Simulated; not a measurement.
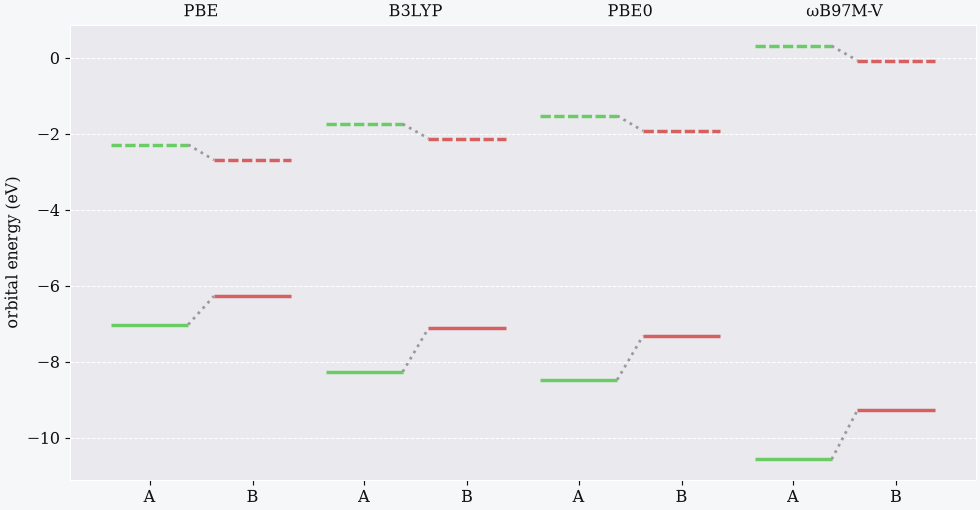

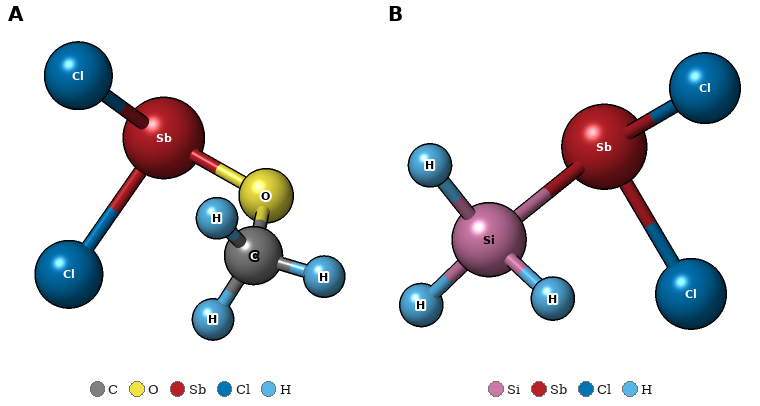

One change: A, CH₃Cl₂OSb (SMILES C[O][Sb]([Cl])[Cl]), becomes B, SiSbH₃Cl₂ (SMILES [SiH3][Sb]([Cl])[Cl]). CH₃O (bound through O) on Sb is replaced by SiH₃. HOMO (solid) and LUMO (dashed) computed in def2-TZVPP at PBE0-D4/def2-TZVP geometries, both minima by their frequencies, gas phase. Empty levels above zero depend strongly on the basis.

Q: What does the change do to HOMO and LUMO?

A: PBE: the HOMO rises by 0.75 eV, the LUMO falls by 0.40 eV, and the separation goes from 4.74 to 3.58 eV. B3LYP: the HOMO rises by 1.15 eV, the LUMO falls by 0.38 eV, and the separation goes from 6.52 to 4.99 eV. PBE0: the HOMO rises by 1.15 eV, the LUMO falls by 0.40 eV, and the separation goes from 6.95 to 5.40 eV. ωB97M-V: the HOMO rises by 1.29 eV, the LUMO falls by 0.38 eV, and the separation goes from 10.88 to 9.21 eV.

Q: Do the functionals agree on the effect?

A: They agree on the direction for both levels; the HOMO shift lies between 0.75 and 1.29 eV and the LUMO shift between −0.40 and −0.38 eV, while the separations themselves differ by up to 6.1 eV between functionals.

Caveats: core potentials past krypton; spin-orbit coupling is left out, and with Sb it can shift these values; one conformer of each flexible molecule.
